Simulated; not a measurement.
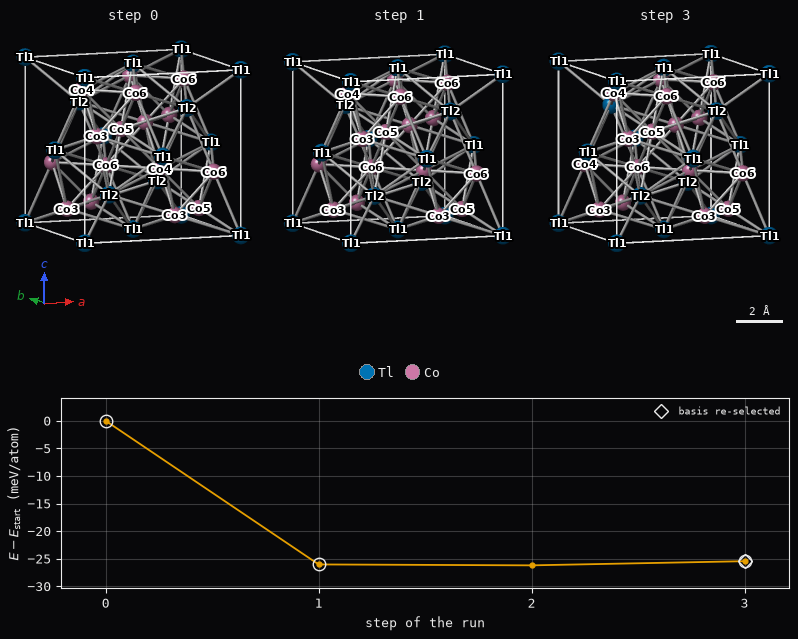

Frames of a relaxation of crystalline TlCo₂ (built on the cubic Laves (C15)_227 type) (coarse preliminary run), marked on the history of the run. The picture is a ball-and-stick view of the conventional cell (4 times the calculation's cell), seen slightly off an axis. Lengths and directions refer to the drawn axes.

Case: cubic Laves (C15) type (Fd-3m, No. 227).

Theory: DFT PBE, scalar-relativistic, plane waves, PAW.

The input:
```yaml
crystal:
  lattice:
    - [0.0, 3.6736595391, 3.6736595391]
    - [3.6736595391, 0.0, 3.6736595391]
    - [3.6736595391, 3.6736595391, 0.0]
  atoms:
    - { symbol: Tl, position: [0.0, 0.0, 0.0] }
    - { symbol: Tl, position: [0.25, 0.25, 0.25] }
    - { symbol: Co, position: [0.625, 0.625, 0.625], spin: 2.07 }
    - { symbol: Co, position: [0.125, 0.625, 0.625], spin: 2.07 }
    - { symbol: Co, position: [0.625, 0.625, 0.125], spin: 2.07 }
    - { symbol: Co, position: [0.625, 0.125, 0.625], spin: 2.07 }
basis:
  ecutwfc: 420
kpoints:
  mp_grid: { grid: [4, 4, 4] }
hamiltonian:
  xc: pbe
scf:
  occupations: { method: gaussian, width: 0.1 }
  lower_state_search: "off"
output:
  forces: true
  stress: true
  eigenvalues: true
  populations: true
magnetization:
  spin_polarized: true
relax:
  adjacent_minimum: "off"
  f_tol: 0.04
  max_steps: 70
  cell: { stress_tol: 0.4 }
```

Run as
```bash
dft run input.yaml --threads 1 --pin off --max-ram 2560MiB --backend cpu --events-out ev --progress --plain --runs-dir out
```

> What happens along the run?

The atoms keep their places relative to the cell (all moves are under 0.005 Å). The drawn cell changes as follows: a = b = c 7.347 → 7.180 Å (−2.3 %); the volume changes by −6.7 %. Near-neighbour distances that change, for instance: Tl1–Tl2 3.181 → 3.109 Å, Tl1–Co3 3.046 → 2.977 Å, Co3–Co4 2.598 → 2.538 Å. The space group stays Fd-3m (No. 227). The energy falls by 25.4 meV per atom in 2 accepted moves (3 points after the start). All forces vanish by symmetry, so only the cell relaxes. The pressure goes from −6.73 to −0.13 GPa. At 1 point the geometry stayed and the basis and grid were re-selected for the new cell (energy shift of 0.8 meV per atom at most each time). Energy changes below include the shifts from bases selected anew. From step 0 to 1: volume −7.4 %, energy −26.0 meV per atom. From step 1 to 3: volume +0.8 %, energy +0.6 meV per atom.

| step | E − E(0), meV/atom | pressure, GPa | volume, Å³/atom | note |
| --- | --- | --- | --- | --- |
| 0 | 0.00 | -6.73 | 16.526 |  |
| 1 | -26.02 | 0.80 | 15.299 |  |
| 2 | -26.19 | -0.13 | 15.421 |  |
| 3 | -25.44 | -0.13 | 15.421 | same geometry, new basis |

Run time: the PBE cell relaxation behind this (6 atoms in its input) took 31 s (wall time) on one thread of Arm Neoverse V2, with a peak memory of 0.43 GiB. The host was shared, so the time is rough. The program was a development build.
